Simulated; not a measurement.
# F on the Sc(0001) surface

F atoms on one face of a Sc(0001) slab of four planes, one for every nine atoms of the outermost plane. The atoms were relaxed with PBEsol. Deeper planes are drawn paler.

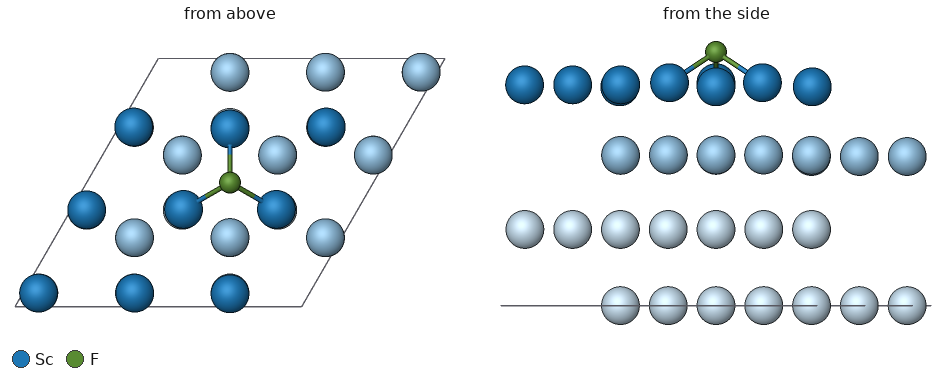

Each F sits in a hollow between three atoms, 1.14 Å above the outermost plane of Sc, with F–Sc distances of 2.14 Å. No atom of the second plane lies below it, which makes it the fcc hollow. Whether another site would be lower in energy isn't told by this run.

Run time: 4.7 min on 8 threads of Intel Xeon Platinum 8259CL at 2.50GHz (Skylake/Cascade Lake), shared host (relaxation of atoms, PBEsol, Sc36F, 37 atoms, k-mesh 4×4×1, cutoff 420 eV).
